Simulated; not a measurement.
## The MXene Zr3N2 with O ends: bands and core levels

Wanted: the XPS lines and the band structure of the MXene Zr3N2 with O ends.

Calculated with an electronic-structure code; DFT, PBE, plane-wave PAW, default files, scalar-relativistic.

**1. Starting point**

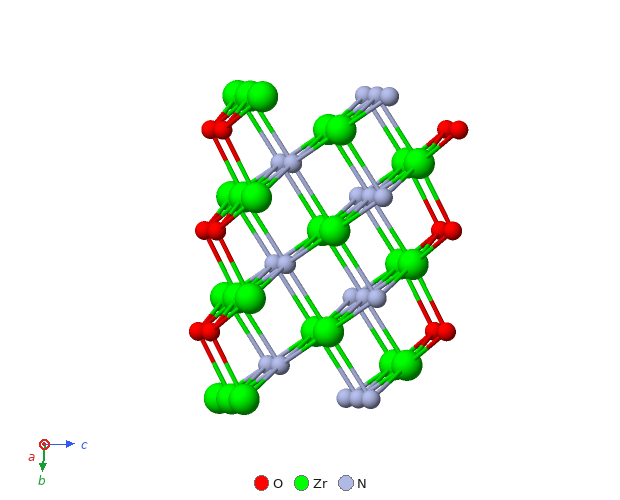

Start, viewed from the side, with the c axis across the page; oxygen red, zirconium green, nitrogen light blue. 2×3×1 cells are drawn. Some periodic images of atoms are drawn too.

The cell holds 7 atoms: 2 O, 3 Zr and 2 N. Its edges and angles: a = 3.300 Å, b = 3.300 Å, c = 21.700 Å, α = 90.0°, β = 90.0°, γ = 120.0°. It derives from Zr3N2. How the cell was made: MXene sheet; termination: O; lattice typed at the start. Regions: L1, 1 atom (1 O); L2, 1 atom (1 Zr); L3, 1 atom (1 N); in, 2 atoms (1 Zr and 1 N); rest, 2 atoms (1 Zr and 1 O). Vacuum lies along c.

**2. Relaxation**

Levels and vacuum steps follow bond lengths, so the atoms are relaxed first.

The input, input.yaml:

```yaml
crystal:
  lattice:
    - [3.3, 0.0, 0.0]
    - [-1.65, 2.8578838325, 0.0]
    - [0.0, 0.0, 21.7]
  atoms:
    - { symbol: O, position: [0.666666667, 0.333333333, 0.65437788] }
    - { symbol: Zr, position: [0.333333333, 0.666666667, 0.610599078] }
    - { symbol: "N", position: [0.0, 0.0, 0.555299539] }
    - { symbol: Zr, position: [0.666666667, 0.333333333, 0.5] }
    - { symbol: "N", position: [0.333333333, 0.666666667, 0.444700461] }
    - { symbol: Zr, position: [0.0, 0.0, 0.389400922] }
    - { symbol: O, position: [0.666666667, 0.333333333, 0.34562212] }
kpoints:
  mp_grid: { grid: [12, 12, 1] }
scf:
  occupations: { method: fermi_dirac, width: 0.05 }
  n_extra_bands: 8
hamiltonian:
  xc: pbe
  pseudopotentials: { kind: paw }
output:
  forces: true
  write_potential: true
  volumetric_format: []
relax:
  f_tol: 0.03
  max_steps: 45
  cell: { fix: [c, alpha, beta] }
```

Launch:

```bash
> dft run input.yaml --threads 4 --pin off --max-ram 6144MiB --backend cpu --events-out ev --progress --plain --runs-dir out
```

Numbers of over 12 decimals in the logs are rounded to 6 here.

The log of the run:

```text
scf.n_extra_bands = 8 over 29 filled bands (N_el = 58.0): the run solves 37 bands
Engine: dft, aarch64-unknown-linux-gnu
Pseudopotentials: kind: paw
Pseudopotential: O, paw, valence charge 6, recommended cutoff 420 eV (normal), O.paw
Pseudopotential: Zr, paw, valence charge 12, recommended cutoff 420 eV (normal), Zr.paw
Pseudopotential: N, paw, valence charge 5, recommended cutoff 420 eV (normal), N.paw
Functional definition: PBE
  parameter kappa = 0.804
  parameter beta = 0.066725
  exchange = pbe_x(kappa = kappa, mu = beta*pi^2/3)
  correlation = pbe_c(beta = beta)
Crystal: 7 atoms, lattice volume = 204.653 Å³
Basis set: ecut = 420 eV, 4057 PW (Γ), exchange–correlation on 48×48×300 points (8 copies of the dense FFT grid, shifted against one another)
Bands: 37, of which v1, the nominal top of the filled ones, is band 29 counted from 1 (28 counted from 0)
Symmetry: 12 space group operations
Space group: P-3m1 (ITA 164), of the structure as read, at distance tolerance 5.9e-5 Å
k-points: 19 of 144
Non-local potential: O, projectors of the file, l = 0: 2, l = 1: 2, l = 2: 1
Non-local potential: Zr, projectors of the file, l = 0: 3, l = 1: 2, l = 2: 2, l = 3: 2
Non-local potential: N, projectors of the file, l = 0: 2, l = 1: 2, l = 2: 1
PAW form: soft (Blöchl's): semilocal exchange-correlation on the pseudo side does not see the compensation charge
PAW one-centre angular grid: O, 110 points (default); XC on 64 Gauss nodes
PAW one-centre angular grid: Zr, 590 points (default); XC on 64 Gauss nodes
PAW one-centre angular grid: N, 110 points (default); XC on 64 Gauss nodes
Initial density: superposition of atomic densities (neutral atoms: chi_scale 0, normalization atom), corrected by the library's trained network
Initial wavefunctions: pseudopotential atomic-orbital guess
Functional: x = pbe(κ = 0.804, μ = 0.219515), c = pbe(β = 0.066725)
SCF iter   1: F=—  HF=-14465.095031 eV  |F-HF|=—  |Δ(HF+E_count)|=         —  Δρ=3.54e-3  dr2=2.77e-2  ethr=1.77e-3  ⟨swp⟩=7.6  Hψ=3371  notcnv=0  defer=2
preconditioner: auto → LDOS  [metal: Δε(μ)=0.092 eV  Ē_g=17.058 eV  σ=0.050 eV  W_gap=0.43  n_scr=20 (ndim 8)  ℏωp=18.7 eV  f_vac=0.578  D(μ)=1.54/eV (n_scr^D=8)  β→1.0]
SCF iter   2: F=—  HF=-14465.096085 eV  |F-HF|=—  |Δ(HF+E_count)|=   1.05e-3  Δρ=3.65e-3  dr2=2.73e-2  ethr=4.78e-5  ⟨swp⟩=3.6  Hψ=1793  notcnv=0  defer=41
SCF iter   3: F=—  HF=-14465.090950 eV  |F-HF|=—  |Δ(HF+E_count)|=   5.14e-3  Δρ=6.48e-4  dr2=7.88e-4  ethr=4.71e-5  ⟨swp⟩=2.0  Hψ=1088  notcnv=0  defer=41
SCF iter   4: F=—  HF=-14465.090930 eV  |F-HF|=—  |Δ(HF+E_count)|=   1.92e-5  Δρ=2.05e-4  dr2=7.99e-5  ethr=1.36e-6  ⟨swp⟩=2.6  Hψ=1091  notcnv=0  defer=41
SCF iter   5: F=—  HF=-14465.090741 eV  |F-HF|=—  |Δ(HF+E_count)|=   1.90e-4  Δρ=5.26e-5  dr2=7.19e-6  ethr=1.38e-7  ⟨swp⟩=2.6  Hψ=1105  notcnv=0  defer=41
SCF iter   6: F=—  HF=-14465.090742 eV  |F-HF|=—  |Δ(HF+E_count)|=   1.12e-6  Δρ=1.48e-5  dr2=3.23e-7  ethr=1.24e-8  ⟨swp⟩=2.2  Hψ=1050  notcnv=0  defer=41
SCF iter   7: F=-14465.090743 eV  HF=-14465.090742 eV  |F-HF|=1.90e-7  |Δ(HF+E_count)|=   5.22e-7  Δρ=3.62e-6  dr2=1.61e-8  ethr=1.72e-10  ⟨swp⟩=12.0  Hψ=6008  notcnv=0
SCF 1 converged in 7 iterations: F = -14465.090743 eV  dr2 = 1.61e-8
  greatest PAW one-centre occupation: 0.996 electrons in one spin orbital (limit 2), on the Zr atom at site 3 (counted from 0), in its partial waves of l = 0
relax step   1: F+E_penalty+E_count = -14465.09074261 eV  Δ(F+E_penalty+E_count) = +0.000e0 eV  max|allowed force component| = 2.125e0 eV/Å  Δτ_max = 0.0000 Å  P = +4.496 GPa  Ω = 204.653 Å³  fix = [c, alpha, beta]  reactions: c +10.028 GPa  (7 SCF iters, dr2 threshold 1.00e-7 eV, accepted)
Crystal: 7 atoms, lattice volume = 204.857 Å³
Initial density: handed on by an earlier stage of this run
Initial wavefunctions: those handed on with the density
iter 1 solved again at ethr=9.48e-4 eV; its pass at ethr=3.10e-3 eV (dr2=5.50e-1 eV) is discarded
SCF iter   1: F=—  HF=-14465.750025 eV  |F-HF|=—  |Δ(HF+E_count)|=         —  Δρ=1.46e-2  dr2=5.57e-1  ethr=9.48e-4  ⟨swp⟩=1.4  Hψ=3967  notcnv=0
preconditioner: auto → LDOS  [metal: Δε(μ)=0.015 eV  Ē_g=9.960 eV  σ=0.050 eV  W_gap=0.08  n_scr=20 (ndim 8)  ℏωp=15.1 eV  f_vac=0.556  D(μ)=1.91/eV (n_scr^D=8)  β→1.0]
SCF iter   2: F=—  HF=-14465.687836 eV  |F-HF|=—  |Δ(HF+E_count)|=   6.22e-2  Δρ=9.34e-3  dr2=1.63e-1  ethr=9.48e-4  ⟨swp⟩=3.0  Hψ=1220  notcnv=0  defer=3
SCF iter   3: F=—  HF=-14465.654083 eV  |F-HF|=—  |Δ(HF+E_count)|=   3.38e-2  Δρ=2.87e-3  dr2=1.63e-2  ethr=2.81e-4  ⟨swp⟩=2.2  Hψ=1308  notcnv=0  defer=25
SCF iter   4: F=—  HF=-14465.651585 eV  |F-HF|=—  |Δ(HF+E_count)|=   2.50e-3  Δρ=4.97e-4  dr2=7.48e-4  ethr=2.82e-5  ⟨swp⟩=2.2  Hψ=1112  notcnv=0  defer=25
SCF iter   5: F=—  HF=-14465.651500 eV  |F-HF|=—  |Δ(HF+E_count)|=   8.54e-5  Δρ=1.65e-4  dr2=6.30e-5  ethr=1.29e-6  ⟨swp⟩=2.1  Hψ=999  notcnv=0  defer=25
SCF iter   6: F=—  HF=-14465.651338 eV  |F-HF|=—  |Δ(HF+E_count)|=   1.61e-4  Δρ=4.95e-5  dr2=6.25e-6  ethr=1.09e-7  ⟨swp⟩=2.0  Hψ=999  notcnv=0  defer=25
SCF iter   7: F=-14465.651340 eV  HF=-14465.651340 eV  |F-HF|=9.48e-8  |Δ(HF+E_count)|=   1.20e-6  Δρ=1.00e-5  dr2=2.07e-7  ethr=1.21e-9  ⟨swp⟩=12.1  Hψ=6060  notcnv=0
SCF 2 converged in 7 iterations: F = -14465.651340 eV  dr2 = 2.07e-7
relax step   2: F+E_penalty+E_count = -14465.65133966 eV  Δ(F+E_penalty+E_count) = -5.606e-1 eV  max|allowed force component| = 6.324e-1 eV/Å  Δτ_max = 0.1945 Å  P = +0.441 GPa  Ω = 204.857 Å³  energy of the carried Pulay correction = -2.556e-4 eV  fix = [c, alpha, beta]  reactions: c +2.900 GPa  (7 SCF iters, dr2 threshold 7.00e-7 eV, accepted)
Crystal: 7 atoms, lattice volume = 204.266 Å³
iter 1 solved again at ethr=4.61e-4 eV; its pass at ethr=3.10e-3 eV (dr2=2.67e-1 eV) is discarded
SCF iter   1: F=—  HF=-14465.775343 eV  |F-HF|=—  |Δ(HF+E_count)|=         —  Δρ=7.15e-3  dr2=2.68e-1  ethr=4.61e-4  ⟨swp⟩=1.9  Hψ=3512  notcnv=0
preconditioner: auto → LDOS  [metal: Δε(μ)=0.039 eV  Ē_g=9.831 eV  σ=0.050 eV  W_gap=0.19  n_scr=20 (ndim 8)  ℏωp=15.1 eV  f_vac=0.554  D(μ)=1.89/eV (n_scr^D=8)  β→1.0]
SCF iter   2: F=—  HF=-14465.739808 eV  |F-HF|=—  |Δ(HF+E_count)|=   3.55e-2  Δρ=4.67e-3  dr2=9.72e-2  ethr=4.61e-4  ⟨swp⟩=3.3  Hψ=1421  notcnv=0
SCF iter   3: F=—  HF=-14465.714249 eV  |F-HF|=—  |Δ(HF+E_count)|=   2.56e-2  Δρ=6.97e-4  dr2=1.89e-3  ethr=1.68e-4  ⟨swp⟩=2.4  Hψ=1196  notcnv=0  defer=16
SCF iter   4: F=—  HF=-14465.714125 eV  |F-HF|=—  |Δ(HF+E_count)|=   1.24e-4  Δρ=3.22e-4  dr2=1.82e-4  ethr=3.26e-6  ⟨swp⟩=2.3  Hψ=1097  notcnv=0  defer=16
[...]
SCF 3 converged in 7 iterations: F = -14465.713929 eV  dr2 = 4.80e-8
relax step   3: F+E_penalty+E_count = -14465.71392929 eV  Δ(F+E_penalty+E_count) = -6.259e-2 eV  max|allowed force component| = 3.768e-1 eV/Å  Δτ_max = 0.1103 Å  P = -1.605 GPa  Ω = 204.266 Å³  energy of the carried Pulay correction = +4.856e-4 eV  fix = [c, alpha, beta]  reactions: c -0.247 GPa  (7 SCF iters, dr2 threshold 7.00e-7 eV, accepted)
[...]
relax step   4: F+E_penalty+E_count = -14465.75378876 eV  Δ(F+E_penalty+E_count) = -3.986e-2 eV  max|allowed force component| = 3.317e-1 eV/Å  Δτ_max = 0.0222 Å  P = -0.190 GPa  Ω = 200.591 Å³  energy of the carried Pulay correction = +5.148e-3 eV  fix = [c, alpha, beta]  reactions: c -0.092 GPa  (6 SCF iters, dr2 threshold 7.00e-7 eV, accepted)
[...]
relax step   5: F+E_penalty+E_count = -14465.76177132 eV  Δ(F+E_penalty+E_count) = -7.983e-3 eV  max|allowed force component| = 1.254e-1 eV/Å  Δτ_max = 0.0172 Å  P = -0.028 GPa  Ω = 200.162 Å³  energy of the carried Pulay correction = +5.698e-3 eV  fix = [c, alpha, beta]  reactions: c -0.014 GPa  (5 SCF iters, dr2 threshold 7.00e-7 eV, accepted)
[...]
relax step   6: F+E_penalty+E_count = -14465.76303525 eV  Δ(F+E_penalty+E_count) = -1.264e-3 eV  max|allowed force component| = 6.888e-3 eV/Å  Δτ_max = 0.0107 Å  P = -0.016 GPa  Ω = 200.121 Å³  energy of the carried Pulay correction = +5.750e-3 eV  fix = [c, alpha, beta]  reactions: c -0.001 GPa  (5 SCF iters, dr2 threshold 7.00e-7 eV, accepted)
[...]
relax step   7: F+E_penalty+E_count = -14465.75793994 eV  Δ(F+E_penalty+E_count) = +5.095e-3 eV  max|allowed force component| = 7.459e-3 eV/Å  Δτ_max = 0.0000 Å  P = -0.057 GPa  Ω = 200.121 Å³  fix = [c, alpha, beta]  reactions: c -0.021 GPa  stress off target by 7.47e-2 GPa on what of the cell is left free  SCF on the basis re-selected at this cell (its energy is not comparable with the rows above)  (6 SCF iters)
[...]
relax step   8: F+E_penalty+E_count = -14465.75814252 eV  Δ(F+E_penalty+E_count) = -2.026e-4 eV  max|allowed force component| = 4.057e-4 eV/Å  Δτ_max = 0.0008 Å  P = -0.003 GPa  Ω = 199.990 Å³  energy of the carried Pulay correction = +1.699e-4 eV  fix = [c, alpha, beta]  reactions: c -0.005 GPa  (5 SCF iters, dr2 threshold 1.39e-8 eV, accepted)
iter 1 solved again at ethr=2.16e-7 eV; its pass at ethr=3.10e-3 eV (dr2=1.25e-4 eV) is discarded
SCF iter   1: F=—  HF=-14465.758162 eV  |F-HF|=—  |Δ(HF+E_count)|=         —  Δρ=4.23e-6  dr2=1.06e-8  ethr=2.16e-7  ⟨swp⟩=4.2  Hψ=5628  notcnv=0
eigensolver tolerance schedule: the retry pair's looser diagonalisation over-reported the residual by 11764.61 of it (diagonalisation noise at 4.51 of the residual, at the tolerance the schedule requests for it); recorded, not acted on — ethr = c·dr2/N_el stays at c = 1.0e-1
preconditioner: auto → LDOS  [metal: Δε(μ)=0.012 eV  Ē_g=9.907 eV  σ=0.050 eV  W_gap=0.06  n_scr=14 (ndim 8)  ℏωp=15.3 eV  f_vac=0.552  D(μ)=1.86/eV (n_scr^D=8)  β→1.0]
SCF iter   2: F=—  HF=-14465.757965 eV  |F-HF|=—  |Δ(HF+E_count)|=   1.97e-4  Δρ=5.03e-6  dr2=3.32e-8  ethr=1.83e-11  ⟨swp⟩=4.8  Hψ=2302  notcnv=0
SCF iter   3: F=—  HF=-14465.757965 eV  |F-HF|=—  |Δ(HF+E_count)|=   6.76e-9  Δρ=8.95e-7  dr2=7.98e-10  ethr=1.83e-11  ⟨swp⟩=2.0  Hψ=1027  notcnv=0
SCF iter   4: F=—  HF=-14465.757965 eV  |F-HF|=—  |Δ(HF+E_count)|=  4.86e-10  Δρ=4.90e-7  dr2=3.00e-10  ethr=1.38e-12  ⟨swp⟩=3.0  Hψ=1585  notcnv=0
SCF iter   5: F=-14465.757965 eV  HF=-14465.757965 eV  |F-HF|=3.64e-12  |Δ(HF+E_count)|=  9.46e-11  Δρ=7.94e-8  dr2=1.57e-11  ethr=1.00e-12  ⟨swp⟩=8.8  Hψ=4537  notcnv=0
SCF 9 converged in 5 iterations: F = -14465.757965 eV  dr2 = 1.57e-11
relax step   9: F+E_penalty+E_count = -14465.75796545 eV  Δ(F+E_penalty+E_count) = +1.771e-4 eV  max|allowed force component| = 4.169e-4 eV/Å  Δτ_max = 0.0000 Å  P = -0.004 GPa  Ω = 199.990 Å³  fix = [c, alpha, beta]  reactions: c -0.005 GPa  stress off target by 3.71e-3 GPa on what of the cell is left free  SCF on the basis re-selected at this cell (its energy is not comparable with the rows above)  (5 SCF iters)
basis re-selected at this cell: Δ(F+E_penalty+E_count) = +1.771e-4 eV, ΔP = -0.001 GPa vs the last step (what re-selecting the basis moved, of the pressure what is left beyond the Pulay correction that the steps carried, after the strain that the cell walked since its last selection, with what the two solves' SCF thresholds leave and, on support functions, any second-order correction that the steps lacked; it is no m [...]
WARN: The output density's exchange-correlation potential varies sharply where the density is thin. Do not read a vacuum level from v_tot or v_xc, or from such a field of the output density. On a cell that repeats whose density bears no net charge and no dipole along the vacuum's axis use v_es (v_loc + v_h of the components); under efield.dipole_correction with no amplitude use v_es + v_field, which holds any externa [...]
SCF converged after 5 iterations
Free energy (F): -14465.757965 eV
Harris-Foulkes:  -14465.757965 eV  (|F-HF|=3.64e-12)
Internal energy: -14465.744009 eV  (E = F + TS)
E sigma→0 (E₀):  -14465.750987 eV
Entropy (-TS):   -0.013957 eV (-1.994 meV/atom)
Fermi energy:    3.997711 eV
--- Per-component energies (eV) ---
  E_band       = -832.530791
  E_kinetic    = 1618.964558
  E_local      = -45908.497055  (includes V_loc(G=0)·N_el)
  E_nonlocal   = 417.832198
  E_hartree    = 22153.694779
  E_xc         = -758.941630
  E_vxc        = -922.095176  (∫ρ·V_xc dr)
  E_paw        = -9429.344605  (= ΣΔE_a)
  E_vpaw       = -346.129619  (= ΣTr[D̂ρ^β])
  E_aug_tail   = 0.005188  (compensation charges beyond the density's cutoff)
  E_ewald      = 17440.542559
  E_smearing   = -0.013957  (= −TS)
  E_closure    = -0.000000  (closes the sum)
  Σ components = -14465.757965   (vs F -14465.757965, Δ=0.00e0)
--- Forces (eV/Å), atoms counted from 1 ---
  atom   1  O      0.00000000    -0.00000000    -0.00041693
  atom   2  Zr     0.00000000    -0.00000000    -0.00034674
  atom   3  N      0.00000000     0.00000000     0.00001736
  atom   4  Zr    -0.00000000     0.00000000     0.00000000
  atom   5  N     -0.00000000    -0.00000000    -0.00001736
  atom   6  Zr     0.00000000     0.00000000     0.00034674
  atom   7  O      0.00000000     0.00000000     0.00041693
  max |Σ_I F_I| component: 2.72e-17 eV/Å
--- Stress (GPa, compression-positive) ---
       -0.003714       0.000000       0.000000
       -0.000000      -0.003714      -0.000000
        0.000000      -0.000000      -0.004986
  P = ⅓ Tr σ = -0.0041 GPa (-0.041 kbar)
--- Band table (eV; the first three rows and the last of 19) ---
  k-point 0: bands = [... 25 lower, 0.7347, 1.0369, 1.0369, 3.9894, 4.0662, 4.0662, 5.0924, 5.0924, ... 4 higher]
  k-point 1: bands = [... 25 lower, 0.6082, 0.8478, 0.8657, 3.7689, 4.2367, 4.2781, 5.1427, 5.2013, ... 4 higher]
  k-point 2: bands = [... 25 lower, 0.0632, 0.5432, 0.7334, 3.2827, 4.6419, 4.7238, 4.9077, 5.6184, ... 4 higher]
  k-point 18: bands = [... 25 lower, -0.3745, -0.3744, -0.1991, 4.6438, 4.6438, 5.5749, 5.7035, 5.7035, ... 4 higher]
--- Relaxed structure (7 steps of the walk, 7 accepted, 2 SCFs on fresh bases) ---
  F+E_penalty+E_count = -14465.75796545 eV   max|allowed force component| = 4.169e-4 eV/Å   (the final SCF, on the basis selected at the relaxed cell)
  cell:  # Å, volume = 199.9899 Å³
    - [3.262187, 0.0, 0]
    - [-1.631093, 2.825136, 0]
    - [0, 0, 21.7]
  atoms:
    - { symbol: O, position: [0.666667, 0.333333, 0.667253] }
    - { symbol: Zr, position: [0.333333, 0.666667, 0.622880] }
    - { symbol: N, position: [1.6286884772467997e-17, -2.9077269684870345e-17, 0.563935] }
    - { symbol: Zr, position: [0.666667, 0.333333, 0.500000] }
    - { symbol: N, position: [0.333333, 0.666667, 0.436065] }
    - { symbol: Zr, position: [6.107009922152973e-18, -2.9077269684870345e-17, 0.377120] }
    - { symbol: O, position: [0.666667, 0.333333, 0.332747] }
```

The job ended after 25 s (4 threads of Arm Neoverse V1, shared host; peak memory 0.64 GiB).

Relaxation path:

```csv
step,energy less that of the first step (eV),largest force component (eV/Å),pressure (GPa),volume (Å³)
1,0.0000,2.1250,4.50,204.65
2,-0.5606,0.6324,0.44,204.86
3,-0.6232,0.3768,-1.60,204.27
4,-0.6630,0.3317,-0.19,200.59
5,-0.6710,0.1254,-0.03,200.16
6,-0.6723,0.0069,-0.02,200.12
7*,-0.6672,0.0075,-0.06,200.12
8,-0.6674,0.0004,0.00,199.99
9*,-0.6672,0.0004,0.00,199.99
```

Relaxation steps marked * repeat the geometry before them on a plane-wave basis chosen anew for their cell, so energy and pressure can jump there.

Forces are held to the 12 operations that the run works with; a distortion that breaks them can't arise in this run.

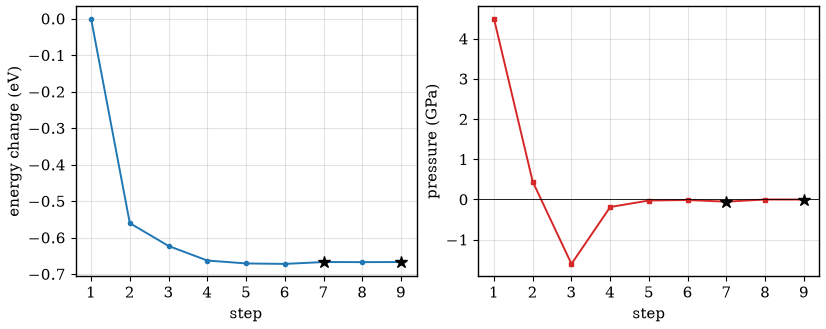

Energy and pressure along the relaxation. Stars mark steps on a basis chosen anew.

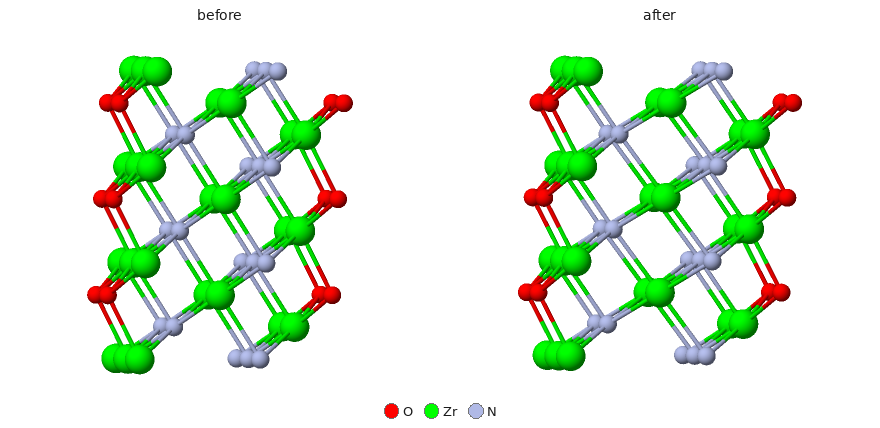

The structure before and after the relaxation, drawn at the same scale.

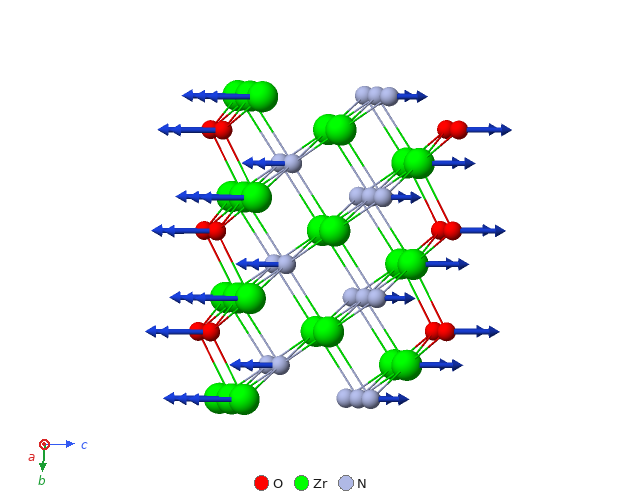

Displacements in the relaxation, exaggerated, measured against the changing cell; the longest in the cell stands for 0.28 Å. 2×3×1 cells are drawn. Some periodic images of atoms are drawn too.

```csv
cell as run,before,after,change
a (Å),3.300,3.262,-1.1 %
b (Å),3.300,3.262,-1.1 %
```

The atoms that moved most (Å, along periodic axes as changes of fractional coordinates times the final cell, across vacuum about the mean position):

```csv
atom,dx,dy,dz,length
O7,0.000,0.000,-0.279,0.279
O1,0.000,0.000,0.279,0.279
Zr6,0.000,0.000,-0.266,0.266
Zr2,0.000,0.000,0.266,0.266
N5,0.000,0.000,-0.187,0.187
N3,0.000,0.000,0.187,0.187
```

Numbers from this step:

- free energy: -14465.7580 eV
- energy at zero smearing: -14465.7510 eV
- smearing term TS: 0.01396 eV
- Fermi energy: 3.998 eV
- symmetry operations: 12
- pressure: -0.004138 GPa
- work function, upper face: 4.543 eV
- work function, lower face: 4.543 eV

The relaxation ends with a largest force component of 4.2e-4 eV/Å.

(Continued in part 2 of 3.)

[Logs are printed without paths, hosts, clocks, repeated set-up lines and the standing remarks that a program may print on its own settings, such as how far it seeks lower states.]

[Hosts, paths, dates, database ids (printed as entryN), source tags and the programs' standing remarks are cut or masked in the printed files.]

[Maps of the electrostatic potential energy from the program leave out the sawtooth potential of an applied field or a dipole correction, so their vacuum need not be flat; work functions include it.]
